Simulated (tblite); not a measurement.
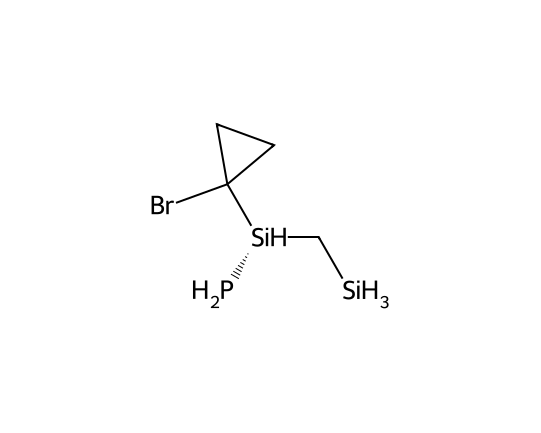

Structural formula above. The geometry was computed by an optimisation with GFN2-xTB. A GFN2-xTB frequency run at this geometry shows a minimum.

What does the molecule look like in three dimensions?

It has 20 atoms: 4 carbon, 12 hydrogen, 1 bromine, 1 phosphorus and 2 silicon (C₄H₁₂BrPSi₂). Its SMILES string is `[SiH3]C[Si@H](P)C1(Br)CC1`. Independent rings (smallest set): 1 of 3 members. Among its groups: C–Br bond, Si–H bond. The point group is C1. Coordination, clear cases only: 2 Si tetrahedral; 1 C tetrahedral; 1 P trigonal pyramidal.

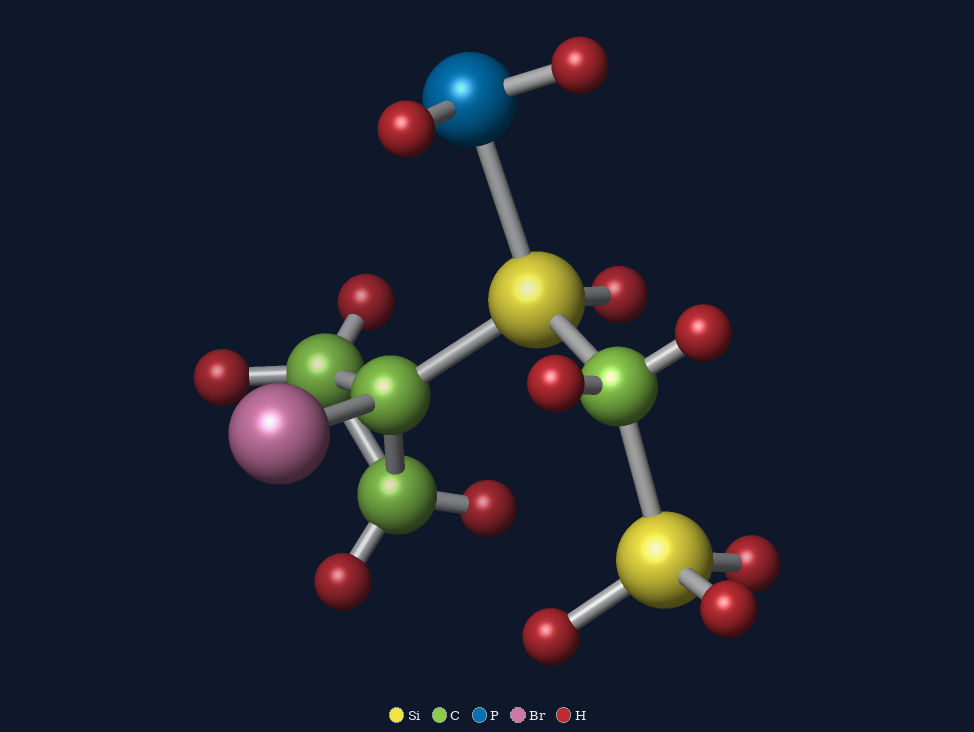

The GFN2-xTB harmonic vibrations run behind this (20 atoms in its input) needed 2.2 s (wall time) on one thread of Arm Neoverse N1, with a peak memory of 0.18 GiB. The host was shared with other jobs, which can slow a run.
